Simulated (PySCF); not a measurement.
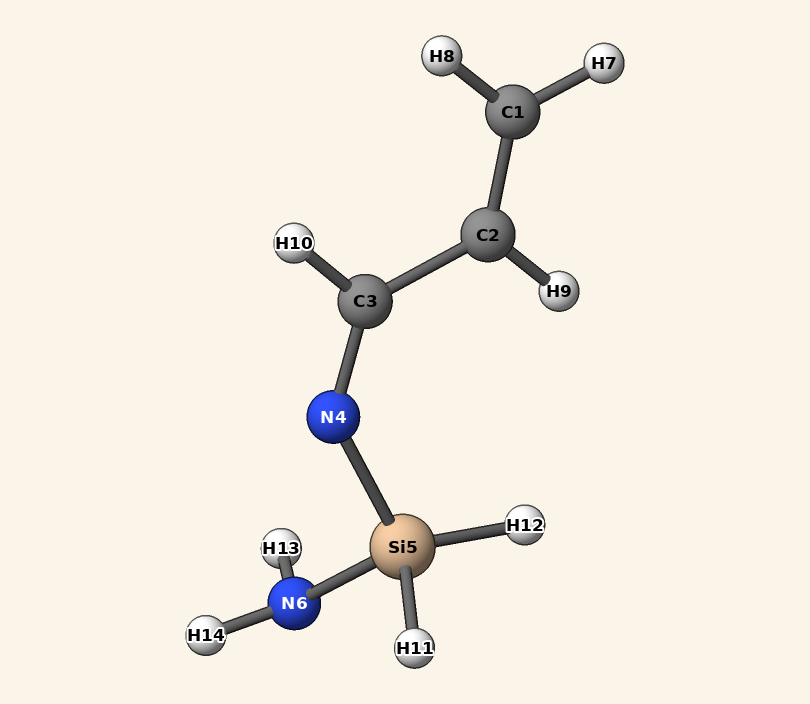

The questions are on ESP-fitted charges. The computed structure is the end point of a GFN2-xTB optimisation. No frequency run is at hand to confirm it as a minimum. Method: PBE0/pcSseg-1, gas phase (PySCF 2.14.0).

List the ESP-fitted charges.

```json
{"atom": "C1", "value (e)": "−0.43"}
{"atom": "C2", "value (e)": "−0.17"}
{"atom": "C3", "value (e)": "0.43"}
{"atom": "N4", "value (e)": "−0.72"}
{"atom": "Si5", "value (e)": "0.94"}
{"atom": "N6", "value (e)": "−1.11"}
{"atom": "H7", "value (e)": "0.21"}
{"atom": "H8", "value (e)": "0.19"}
{"atom": "H9", "value (e)": "0.15"}
{"atom": "H10", "value (e)": "0.03"}
{"atom": "H11", "value (e)": "−0.15"}
{"atom": "H12", "value (e)": "−0.18"}
{"atom": "H13", "value (e)": "0.42"}
{"atom": "H14", "value (e)": "0.41"}
```

The geometry is semi-empirical. Around Si such bond lengths and angles can be off by a tenth of an ångström or more and by several degrees, and values that hang on the shape move with them.

The PBE0/pcSseg-1 NMR shielding run behind this (14 atoms in its input) needed 38 s of wall time on one thread of Arm Neoverse N1, with a peak memory of 0.7 GiB. The host was shared, so the time is rough.
